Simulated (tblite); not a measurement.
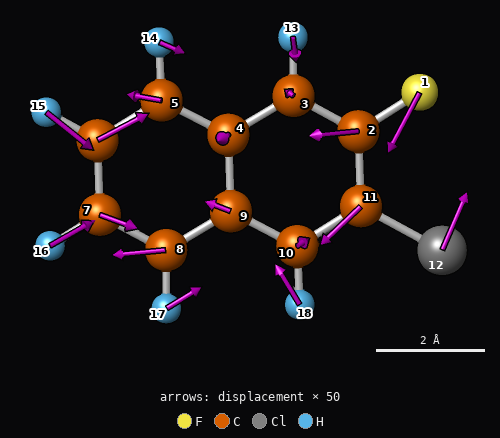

This is a relaxation of C10H6ClF. The starting structure is drawn; purple arrows show the displacements, 50 times their true length. The two geometries are superimposed by the best rigid fit.

A ball-and-stick model, seen face on.

All numbers below come from GFN2-xTB geometry optimisation, gas phase in tblite. 

**Describe the change and its energy.**

After 14 geometry steps the energy has fallen by 2.13 kcal/mol. The largest move after the best rigid fit is that of the F atom, 0.026 Å. Largest moves by element: F 0.026 Å, Cl 0.024 Å, H 0.023 Å, C 0.022 Å. Among the contacts that change: C–C 1.399 → 1.367 Å, C–C 1.388 → 1.404 Å, C–C 1.377 → 1.364 Å, C–H 1.091 → 1.080 Å. Among the angles between lasting bonds that change: C–C–H 118.3° → 120.7°. The run took 0.12 s on 1 thread of Arm Neoverse V2, on a shared host.
